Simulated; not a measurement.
# Twisted h-SiC/h-AlN monolayer on bilayer, 38.21°: density of states by layer

Twisted h-SiC/h-AlN monolayer on bilayer, 38.21°. The cell has 42 atoms, relaxed with the functional used here. Calculated with the RPBE functional (a plane-wave cutoff of 420 eV and 3 × 3 × 1 k-points).

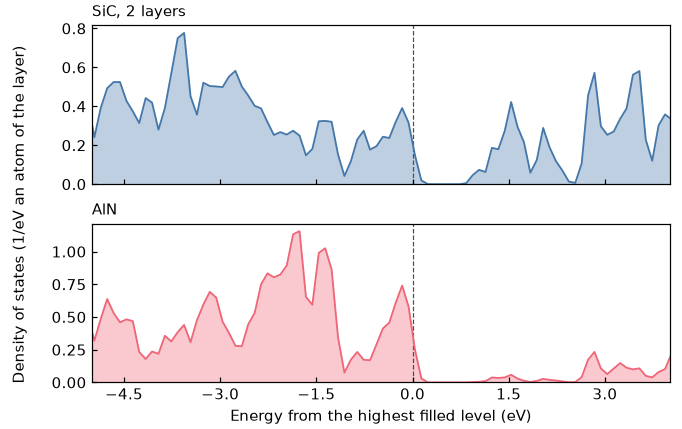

Near the highest filled level the states are shared between the layers. The lowest empty states lie on SiC (93 % of those in the first 0.3 eV). The gap of the stack is 1.0 eV. Gaps from RPBE are as a rule too small.

Measured cost: 38 s on 4 threads of Arm Neoverse V2, shared host (SCF and DOS, RPBE+D3(BJ), AlSi2C2N, 42 atoms, k-mesh 3×3×1, cutoff 420 eV).
